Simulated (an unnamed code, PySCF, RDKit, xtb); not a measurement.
# Solving CH5AgSi, step by step, part 2 of 2

Task: start from the formula CH5AgSi, draw up candidate structures, narrow them down in stages, and characterise the one that lies lowest at 298.15 K.

xtb, the unnamed code and PySCF; isolated molecules. The steps go on from the part before.

## (11) Putting it together

Energies in kcal/mol from c962a; G adds the thermal terms to the CCSD(T)/def2-TZVP energy. The columns left of the relaxed level are at the tight-binding geometries.

```
label             SMILES     spin  GFN2-xTB  HF/STO-3G  r2SCAN-D4/def2-SVP  B3LYP-D3(BJ)/def2-SVP  HF/def2-TZVP  MP2/def2-TZVP  CCSD(T)/def2-TZVP     G  share at equilibrium     T1
c962a        C[SiH2][Ag]  singlet       0.0        0.0                 0.0                    0.0           0.0            0.0                0.0   0.0               100.0 %  0.018
c947a    [SiH3][CH2][Ag]  singlet      21.2        7.1                20.8                   21.0          18.3           17.9               18.6  16.8               < 0.1 %  0.020
c113a  [CH3][SiH][AgH] ‡  singlet     -10.5       20.5                38.4                   40.0          48.4           42.4               42.0  38.3               < 0.1 %  0.022
```

‡ marks the bonded skeleton alone, with all bonds drawn single: no Lewis structure was assigned that passes a check against the bond lengths.

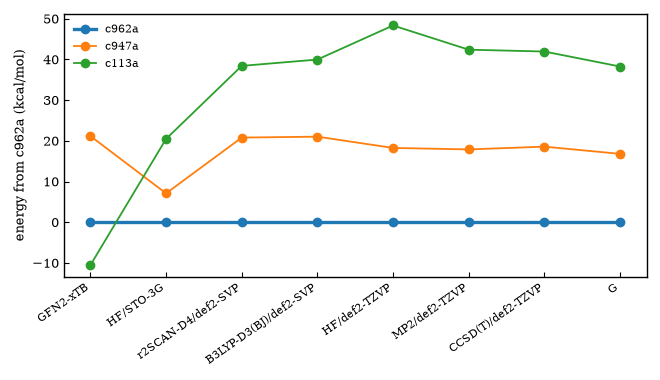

The finalists at each level, measured from c962a.

Lowest found: c962a, `C[SiH2][Ag]`, a singlet of point group Cs. Bond lengths: C1–Si3 1.897 Å, Ag2–Si3 2.417 Å, C1–H4 1.101 Å, C1–H5 1.103 Å, C1–H6 1.101 Å, Si3–H7 1.497 Å, Si3–H8 1.497 Å. Some angles: C1–Si3–Ag2 112.8°, C1–Si3–H7 109.1°, C1–Si3–H8 109.1°, Ag2–Si3–H7 109.4°, Ag2–Si3–H8 109.4°, Si3–C1–H4 110.9°, Si3–C1–H5 110.3°, Si3–C1–H6 110.9°, H7–Si3–H8 106.8°, H4–C1–H5 108.3°.

```xyz
8

C     1.2082    0.8888   -0.0594
Ag    0.6956   -1.7087   -2.5061
Si   -0.1121   -0.3077   -0.7092
H     1.5582    1.5602   -0.8586
H     0.7960    1.5072    0.7556
H     2.0788    0.3396    0.3308
H    -0.5902   -1.1697    0.4178
H    -1.2953    0.4778   -1.1836
```

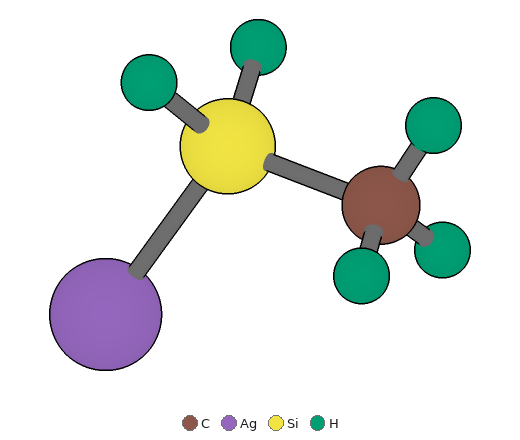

The lowest structure found, seen from a chosen angle (carbon brown, silver purple, silicon yellow, hydrogen teal).

## (12) Density, orbitals and dipole (PBE0/def2-TZVPD)

input.yaml

```yaml
crystal:
  periodic: [false, false, false]
  atoms:
    - {symbol: C, position_ang: [1.208152, 0.888838, -0.059412]}
    - {symbol: Ag, position_ang: [0.695581, -1.708667, -2.506103]}
    - {symbol: Si, position_ang: [-0.112144, -0.307690, -0.709200]}
    - {symbol: H, position_ang: [1.558225, 1.560206, -0.858552]}
    - {symbol: H, position_ang: [0.796049, 1.507208, 0.755589]}
    - {symbol: H, position_ang: [2.078787, 0.339605, 0.330787]}
    - {symbol: H, position_ang: [-0.590218, -1.169733, 0.417840]}
    - {symbol: H, position_ang: [-1.295289, 0.477810, -1.183611]}
basis:
  gaussian:
    orbitals: def2-TZVPD
hamiltonian:
  xc: pbe0
output: {forces: true, orbitals: {seedname: orbitals}}
```

The run is started by

```console
dft run input.yaml --threads 1 --pin off --max-ram 2610MiB --events-out events.jsonl --progress --plain --runs-dir runs
```

What it wrote (excerpt; [...] marks lines left out):

```text
Warning: RAYON_NUM_THREADS=1 ignored (pool sized by the plan → 1); use --threads N
Functional definition: PBE0
  name "PBE0"
[...]
1111 factors; their error is unknown
[...]
mean field -12992.09511231 eV, -477.4506890189 hartree, gradient 1.9e-5 eV, S^2 0.000000; 0 other end points of the search recorded, 0 dependent functions left out
[...]
reference -12992.09515327 eV, -477.4506905242 hartree; 22, 22 occupied and 143, 143 virtual orbitals, 1111 factors
Total energy: -12992.09515327 eV, -477.4506905242 hartree
Atom 0 at     1.208152     0.888838    -0.059412 Å, force     0.033888     0.074141     0.061313 eV/Å
Atom 1 at     0.695581    -1.708667    -2.506103 Å, force    -0.070339     0.092122     0.125849 eV/Å
Atom 2 at    -0.112144    -0.307690    -0.709200 Å, force     0.188726     0.009750    -0.073119 eV/Å
Atom 3 at     1.558225     1.560206    -0.858552 Å, force    -0.100437    -0.188075     0.218285 eV/Å
Atom 4 at     0.796049     1.507208     0.755589 Å, force     0.118765    -0.165582    -0.221652 eV/Å
Atom 5 at     2.078787     0.339605     0.330787 Å, force    -0.243349     0.147820    -0.109223 eV/Å
Atom 6 at    -0.590218    -1.169733     0.417840 Å, force     0.014777     0.065195    -0.049475 eV/Å
Atom 7 at    -1.295289     0.477810    -1.183611 Å, force     0.057969    -0.035372     0.048022 eV/Å
Dipole moment:     0.260663    -0.187218    -0.307382 e Å
```

Wall time 8.4 s (1 thread of Arm Neoverse V1, shared host).

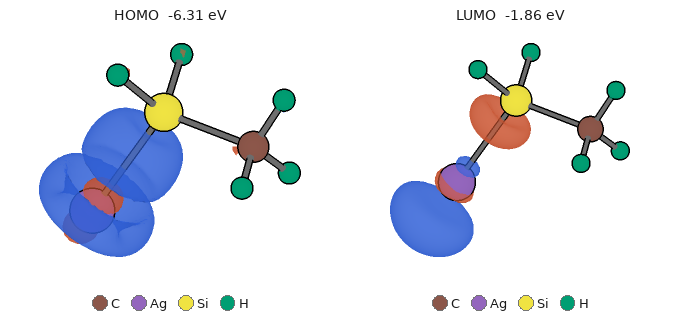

Frontier orbitals of this run, surfaces at ±0.2 Å^-3/2.

## (13) Frequencies after a tight-binding relaxation (GFN2-xTB)

start.xyz

```xyz
8
c962a
C      1.208152     0.888838    -0.059412
Ag     0.695581    -1.708667    -2.506103
Si    -0.112144    -0.307690    -0.709200
H      1.558225     1.560206    -0.858552
H      0.796049     1.507208     0.755589
H      2.078787     0.339605     0.330787
H     -0.590218    -1.169733     0.417840
H     -1.295289     0.477810    -1.183611
```

The run is started by

```console
xtb start.xyz --gfn 2 --ohess tight
```

What it wrote (excerpt; [...] marks lines left out):

```text
* xtb version 6.7.1
[...]
          :  # basis functions                  29          :
[...]
          :  # electrons                        24          :
[...]
          :  Hamiltonian                  GFN2-xTB          :
[...]
          :  net charge                          0          :
          :  unpaired electrons                  0          :
[...]
   *** convergence criteria satisfied after 14 iterations ***
[...]
   *** GEOMETRY OPTIMIZATION CONVERGED AFTER 7 ITERATIONS ***
[...]
   *** convergence criteria satisfied after 3 iterations ***
[...]
         ::                     SUMMARY                     ::
         :::::::::::::::::::::::::::::::::::::::::::::::::::::
         :: total energy             -10.299890525470 Eh    ::
         :: gradient norm              0.000186343205 Eh/a0 ::
         :: HOMO-LUMO gap              4.208832424739 eV    ::
         ::.................................................::
         :: SCC energy               -10.382751849300 Eh    ::
         :: -> isotropic ES            0.010595613857 Eh    ::
         :: -> anisotropic ES          0.005562014947 Eh    ::
         :: -> anisotropic XC         -0.019220291154 Eh    ::
         :: -> dispersion             -0.004363834383 Eh    ::
         :: repulsion energy           0.082861323830 Eh    ::
         :: add. restraining           0.000000000000 Eh    ::
         :: total charge               0.000000000000 e     ::
         :::::::::::::::::::::::::::::::::::::::::::::::::::::
[...]
        12        2.0000           -0.3491798              -9.5017 (HOMO)
        13                         -0.1945081              -5.2928 (LUMO)
[...]
     #   Z          covCN         q      C6AA      α(0)
     1   6          3.645    -0.196    24.765     7.153
     2  47          0.926    -0.045   263.304    33.625
     3  14          3.612     0.347   101.807    19.370
     4   1          0.925     0.015     2.815     2.624
     5   1          0.925     0.030     2.583     2.513
     6   1          0.925     0.015     2.815     2.624
     7   1          0.908    -0.082     4.992     3.495
     8   1          0.908    -0.082     4.992     3.495
[...]
          | TOTAL ENERGY              -10.299890525470 Eh   |
          | TOTAL ENTHALPY            -10.241472228099 Eh   |
          | TOTAL FREE ENERGY         -10.278405095405 Eh   |
          | GRADIENT NORM               0.000186337974 Eh/α |
[...]
```

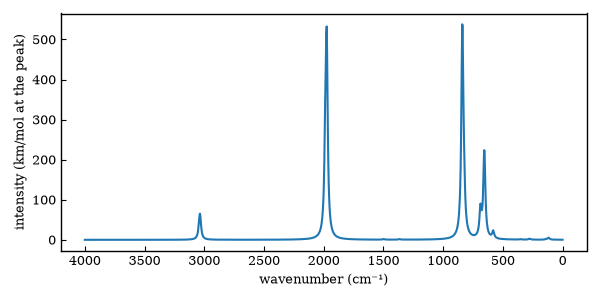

Harmonic infrared spectrum, unscaled, lines broadened by 10 cm⁻¹.

## (14) Electronic excitations (TD-B3LYP/def2-SVPD)

An in-house driver calls PySCF's response routines at TD-B3LYP/def2-SVPD; it has no typed input.

What it wrote:

```text
coarse grid: 32160 points
cycle   1  E = -476.3636804058  dE = -1.139e+01  |g| = 1.898e+00  |ddm| = 1.127e+01
cycle   2  E = -443.5844750640  dE =  3.278e+01  |g| = 5.912e+00  |ddm| = 1.107e+02
cycle   3  E = -476.9177552085  dE = -3.333e+01  |g| = 1.208e+00  |ddm| = 1.118e+02
cycle   4  E = -477.3649469666  dE = -4.472e-01  |g| = 8.274e-01  |ddm| = 4.340e+00
cycle   5  E = -477.5229122002  dE = -1.580e-01  |g| = 1.313e-01  |ddm| = 1.708e+00
cycle   6  E = -477.5295763305  dE = -6.664e-03  |g| = 8.359e-02  |ddm| = 4.457e-01
cycle   7  E = -477.5312711162  dE = -1.695e-03  |g| = 2.671e-02  |ddm| = 1.437e-01
cycle   8  E = -477.5314419037  dE = -1.708e-04  |g| = 6.683e-03  |ddm| = 5.031e-02
cycle   9  E = -477.5314562903  dE = -1.439e-05  |g| = 2.706e-03  |ddm| = 1.482e-02
cycle  10  E = -477.5314584488  dE = -2.158e-06  |g| = 5.962e-04  |ddm| = 5.534e-03
final grid: 64440 points
cycle  11  E = -477.5314425448  dE =  2.757e-10  |g| = 7.462e-04  |ddm| = 3.555e-03
cycle  12  E = -477.5314423873  dE =  1.575e-07  |g| = 1.083e-03  |ddm| = 2.748e-03
cycle  13  E = -477.5314426661  dE = -2.788e-07  |g| = 1.191e-04  |ddm| = 1.756e-03
cycle  14  E = -477.5314426693  dE = -3.128e-09  |g| = 1.044e-05  |ddm| = 1.825e-04
cycle  15  E = -477.5314426693  dE = -2.842e-11  |g| = 3.286e-06  |ddm| = 2.139e-05
converged SCF energy = -477.5314426693

Static polarisability (au): isotropic 84.846, principal 67.161 73.870 113.508

Singlet excitations
state   eV       nm        f      main configurations
  1   3.6652    338.3   0.27593   H->L 0.95
  2   5.0546    245.3   0.14326   H->L+1 0.88
  3   5.2117    237.9   0.11030   H->L+2 0.70, H-2->L 0.19, H-6->L 0.09
  4   5.3639    231.1   0.01295   H-4->L 0.88
  5   5.3666    231.0   0.00583   H-3->L 0.89, H-1->L 0.09
  6   5.4364    228.1   0.05870   H-1->L 0.72, H-3->L 0.10, H-5->L 0.09
  7   5.5184    224.7   0.11181   H-2->L 0.59, H->L+2 0.21, H-4->L 0.12
  8   6.0815    203.9   0.00203   H-5->L 0.77, H-1->L 0.13

Triplet excitations (Tamm-Dancoff, eV): 2.5960 4.2869 4.4023
```

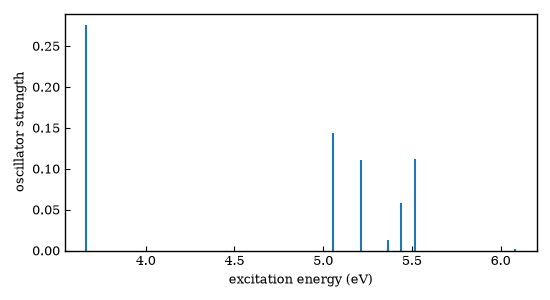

Vertical excitations as sticks.

The roots found:

```
excited state  energy (eV)  strength
            1        3.665    0.2759
            2        5.055    0.1433
            3        5.212    0.1103
            4        5.364    0.0129
            5        5.367    0.0058
            6        5.436    0.0587
            7        5.518    0.1118
            8        6.082    0.0020
```

## (15) The cation at the same geometry (PBE0/def2-TZVPD)

Edit input.yaml of step 12 so:

```diff
@@ -12,6 +12,5 @@
 basis:
-  gaussian:
-    orbitals: def2-TZVPD
-hamiltonian:
-  xc: pbe0
-output: {forces: true, orbitals: {seedname: orbitals}}
+  gaussian: {orbitals: def2-TZVPD}
+total_charge: 1
+magnetization: {spin_polarized: true, initial_magnetization: 1}
+hamiltonian: {xc: {name: PBE0}}
```

The run is started by

```console
dft run input.yaml --threads 1 --pin off --max-ram 2610MiB --events-out events.jsonl --progress --plain --runs-dir runs
```

What it wrote:

```text
Warning: RAYON_NUM_THREADS=1 ignored (pool sized by the plan → 1); use --threads N
[... 2 set-up lines as earlier in the session ...]
  parameter a = 0.25
  parameter kappa = 0.804
  parameter beta = 0.06672455060314922
  exchange = (1 - a)*pbe_x(kappa = kappa, mu = beta*pi^2/3) + a*exact_x
  correlation = pbe_c(beta = beta)
1111 factors; their error is unknown
mean field evaluation 1: about -12972.0404 eV, gradient 5.7e1 eV
mean field evaluation 2: about -12961.3103 eV, gradient 7.7e1 eV
mean field evaluation 4: about -12983.7097 eV, gradient 4.1e0 eV
mean field evaluation 8: about -12983.7792 eV, gradient 5.9e-2 eV
mean field evaluation 16: about -12983.7999 eV, gradient 1.1e-4 eV
mean field -12983.79986017 eV, -477.1458441255 hartree, gradient 2.5e-5 eV, S^2 0.755091; 0 other end points of the search recorded, 0 dependent functions left out
reference -12983.79989813 eV, -477.1458455207 hartree; 22, 21 occupied and 143, 144 virtual orbitals, 1111 factors
Total energy: -12983.79989813 eV, -477.1458455207 hartree
```

Run time: 11 s. Hardware: 1 thread of Arm Neoverse V1, shared host.

Difference from the parent: 8.30 eV.

## (16) The anion at the same geometry (PBE0/def2-TZVPD)

Edit input.yaml of step 15 so:

```diff
@@ -12,5 +12,11 @@
 basis:
-  gaussian: {orbitals: def2-TZVPD}
-total_charge: 1
-magnetization: {spin_polarized: true, initial_magnetization: 1}
-hamiltonian: {xc: {name: PBE0}}
+  gaussian:
+    orbitals: def2-TZVPD
+total_charge: -1
+magnetization:
+  spin_polarized: true
+  initial_magnetization: 1
+hamiltonian:
+  xc: pbe0
+scf:
+  lower_state_search: "off"
```

The run is started by

```console
dft run input.yaml --threads 1 --pin off --max-ram 2610MiB --events-out events.jsonl --progress --plain --runs-dir runs
```

What it wrote (excerpt; [...] marks lines left out):

```text
Warning: RAYON_NUM_THREADS=1 ignored (pool sized by the plan → 1); use --threads N
[... 2 set-up lines as earlier in the session ...]
[...]
1111 factors; their error is unknown
[...]
mean field -12992.46973404 eV, -477.4644561136 hartree, gradient 5.9e-6 eV, S^2 0.753381; 0 other end points of the search recorded, 0 dependent functions left out
reference -12992.46977673 eV, -477.4644576824 hartree; 23, 22 occupied and 142, 143 virtual orbitals, 1111 factors
Total energy: -12992.46977673 eV, -477.4644576824 hartree
Checks for a lower state left out: stability, starts, cluster_reference, orbital_swaps, neighbouring_geometries, increment
```

Run time: 7.5 s. Hardware: 1 thread of Arm Neoverse V1, shared host.

Parent less the species with the added electron: 0.37 eV.

## (17) The triplet at the same geometry (PBE0/def2-TZVPD)

Edit input.yaml of step 16 so:

```diff
@@ -14,9 +14,6 @@
     orbitals: def2-TZVPD
-total_charge: -1
 magnetization:
   spin_polarized: true
-  initial_magnetization: 1
+  initial_magnetization: 2
 hamiltonian:
-  xc: pbe0
-scf:
-  lower_state_search: "off"
+  xc: {name: PBE0}
```

The run is started by

```console
dft run input.yaml --threads 1 --pin off --max-ram 2610MiB --events-out events.jsonl --progress --plain --runs-dir runs
```

What it wrote (excerpt; [...] marks lines left out):

```text
Warning: RAYON_NUM_THREADS=1 ignored (pool sized by the plan → 1); use --threads N
[... 7 set-up lines as earlier in the session ...]
1111 factors; their error is unknown
mean field evaluation 1: about -12983.6047 eV, gradient 3.6e1 eV
mean field evaluation 2: about -12979.9629 eV, gradient 4.5e1 eV
mean field evaluation 4: about -12989.3617 eV, gradient 3.0e0 eV
mean field evaluation 8: about -12989.3951 eV, gradient 5.8e-2 eV
mean field evaluation 16: about -12989.4162 eV, gradient 4.4e-4 eV
mean field -12989.41623059 eV, -477.3522419317 hartree, gradient 1.7e-5 eV, S^2 2.004569; 0 other end points of the search recorded, 0 dependent functions left out
reference -12989.41627508 eV, -477.3522435665 hartree; 23, 21 occupied and 142, 144 virtual orbitals, 1111 factors
Total energy: -12989.41627508 eV, -477.3522435665 hartree
```

Wall time 12 s (1 thread of Arm Neoverse V1, shared host).

It lies 2.68 eV above the singlet.

## (18) Stability of the closed-shell solution (PBE0/def2-SVP)

job.py

```python
from pyscf import gto, dft

system = gto.M(
    atom=[
    ('C', (1.208152, 0.888838, -0.059412)),
    ('Ag', (0.695581, -1.708667, -2.506103)),
    ('Si', (-0.112144, -0.307690, -0.709200)),
    ('H', (1.558225, 1.560206, -0.858552)),
    ('H', (0.796049, 1.507208, 0.755589)),
    ('H', (2.078787, 0.339605, 0.330787)),
    ('H', (-0.590218, -1.169733, 0.417840)),
    ('H', (-1.295289, 0.477810, -1.183611)),
],
    basis='def2-svp',
    verbose=3,
    ecp={'Ag': 'def2-svp'},
    max_memory=1860,
)

mf = dft.RKS(system)
mf.xc = 'pbe0'
mf = mf.density_fit(auxbasis='def2-universal-jkfit')
mf.max_cycle = 100
mf.grids.level = 3
mf.kernel()
if not mf.converged:
    mf = mf.newton().run(mf.mo_coeff, mf.mo_occ)

energy = mf.e_tot
print(f'total energy: {energy:.8f} hartree')
mo_i, mo_e, stable_i, stable_e = mf.stability(internal=True, external=True, return_status=True)
print('stable: internal', stable_i, 'external', stable_e)
```

The run is started by

```console
OMP_NUM_THREADS=1 python job.py
```

What it wrote:

```text
converged SCF energy = -477.268479993877
total energy: -477.26847999 hartree
<class 'pyscf.df.df_jk.DFRKS'> wavefunction is stable in the internal stability analysis
<class 'pyscf.df.df_jk.DFRKS'> wavefunction is stable in the real -> complex stability analysis
<class 'pyscf.df.df_jk.DFRKS'> wavefunction is stable in the RHF/RKS -> UHF/UKS stability analysis
stable: internal True external True
```

## (19) Summary of results

What follows sums up all 2 parts.

| quantity | value |
| --- | --- |
| lowest structure found | C[SiH2][Ag], singlet, Cs |
| next finalist | [SiH3][CH2][Ag], singlet, 16.8 kcal/mol higher in G |
| share at equilibrium, among the finalists | 100.0 % |
| funnel | 11 starts, 9 minima at GFN2-xTB, 10 screening runs, 3 relaxed, 3 ranked |
| harmonic wavenumbers, lowest and highest (B3LYP-D3(BJ)/def2-SVP) | 138 and 3133 cm⁻¹ |
| rotational constants, same geometry | 0.5044, 0.06457, 0.05905 cm⁻¹ |
| dipole moment (PBE0/def2-TZVPD) | 2.13 D |
| HOMO energy (PBE0/def2-TZVPD) | -6.31 eV |
| LUMO energy (PBE0/def2-TZVPD) | -1.86 eV |
| HOMO–LUMO gap (PBE0/def2-TZVPD) | 4.45 eV |
| lowest excitation (TD-B3LYP/def2-SVPD) | 3.67 eV (f = 0.276) |
| lowest triplet excitation, same level, Tamm-Dancoff | 2.60 eV |
| vertical ionisation energy | 8.30 eV |
| vertical electron affinity | 0.37 eV |
| vertical triplet less singlet | +2.68 eV |

The search ends on `C[SiH2][Ag]`. Among the finalists first place is clear (16.8 kcal/mol); structures outside the list aren't covered. HF/STO-3G, r2SCAN-D4/def2-SVP, B3LYP-D3(BJ)/def2-SVP, HF/def2-TZVP and MP2/def2-TZVP already put its bonding pattern lowest among the structures in one piece; GFN2-xTB favours the singlet [CH3][Si][AgH2] ‡ (c849, not a finalist). A large T1 diagnostic among the finalists warns that one reference determinant may not suffice. It concerns: the finalist [SiH3][CH2][Ag] (singlet); the finalist [CH3][SiH][AgH] ‡ (singlet). Spin-orbit coupling, which matters for elements this heavy, is left out. Lowest found is not proven lowest: the search is finite, and each finalist counts with one conformer. Patterns outside the rules of the enumeration were met only by chance.

‡ marks the bonded skeleton alone, with all bonds drawn single: no Lewis structure was assigned that passes a check against the bond lengths.
